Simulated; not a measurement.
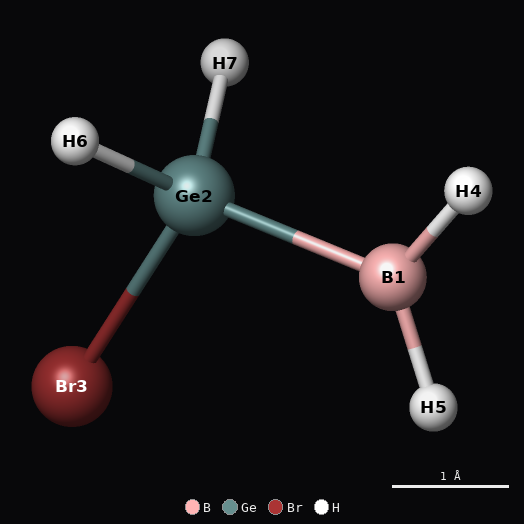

The atoms are numbered. The computed structure is the end point of a PBE0-D4/def2-TZVP optimisation.

Which atoms are bonded, and how long are the bonds?

```csv
bond,length (Å)
B1–Ge2,2.054
B1–H4,1.195
B1–H5,1.191
Ge2–Br3,2.323
Ge2–H6,1.539
Ge2–H7,1.539
```

The PBE0-D4/def2-TZVP relaxation behind this (7 atoms in its input) took 25 s on 2 threads of Arm Neoverse V1. The host was shared with other jobs. The program was a development build.
